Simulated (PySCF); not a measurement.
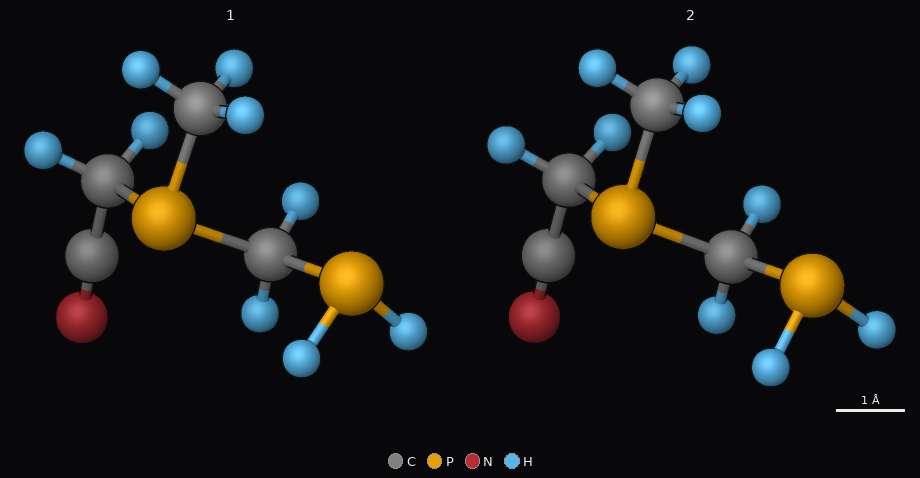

Two geometries of C$_{4}$H$_{9}$NP$_{2}$, drawn at one scale. One is the start of a relaxation, the other its converged end. A ball-and-stick model, seen from a free direction.

These are results of PBE0-D3(BJ)/def2-SVP geometry optimisation, gas phase (PySCF 2.14.0, density-fitted response routines), not measurements. 

Question: Which geometry has the lower energy?

Answer: Structure 2 is the relaxed one. The start comes from GFN2-xTB. Its atoms were then displaced at random by about 0.01 Å. After 7 geometry steps the energy has fallen by 0.186 eV. An H atom moves most after the best rigid fit: 0.20 Å. Largest moves by element: H 0.20 Å, N 0.12 Å, C 0.07 Å, P 0.03 Å. Near-neighbour distances that change, for instance: H–P 1.356 → 1.429 Å, C–P 1.913 → 1.870 Å, H–P 1.393 → 1.428 Å, C–C 1.418 → 1.450 Å. Bond angles that change, for instance: C–P–H 92.3° → 97.1°, P–C–P 107.3° → 111.0°, P–C–H 109.1° → 111.7°.

Time and hardware: the PBE0-D3(BJ)/def2-SVP geometry optimisation behind this (16 atoms in its input) needed 79 s (wall time) on one thread of Arm Neoverse V1, with a peak memory of 0.66 GiB. The host was shared with other jobs, which can slow a run.
